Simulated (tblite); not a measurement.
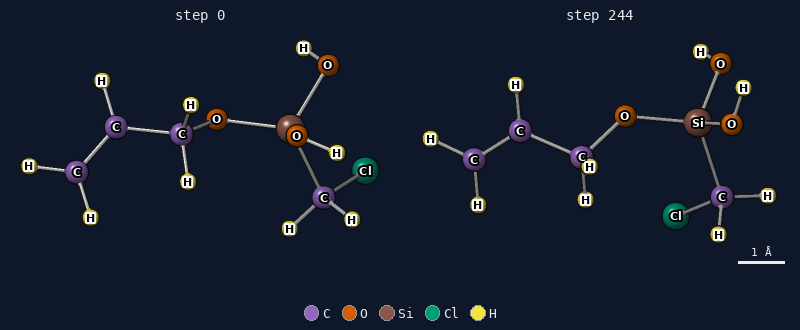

The structure of C4H9ClO3Si before (left) and after (right) a relaxation, at one scale.

The picture is a ball-and-stick view, seen at a tilt.

The calculation used tblite 0.8.0, GFN2-xTB geometry optimisation, gas phase. 

Question: Describe what moved and what it gained.

Answer: The Cl atom moves most after the best rigid fit: 2.24 Å. By element the largest moves are Cl 2.24 Å, H 1.47 Å, O 0.81 Å, C 0.56 Å, Si 0.30 Å. Near-neighbour distances that change, for instance: O–Si 1.724 → 1.620 Å, O–Si 1.694 → 1.619 Å, H–O 1.002 → 0.954 Å, C–Si 1.869 → 1.913 Å. Among the angles between lasting bonds that change: C–O–Si 108.8° → 129.6°, Si–O–H 105.9° → 119.3°, Si–O–H 108.9° → 120.0°. Among other motions, groups turn about O–Si by about 110°, C–Si by about 60°, O–Si by about 55°. After 244 geometry steps the energy has fallen by 91.6 kJ/mol. Cost: 3.4 s on 1 thread of Intel(R) Xeon(R) Processor @ 2.70GHz, with other jobs on the host.
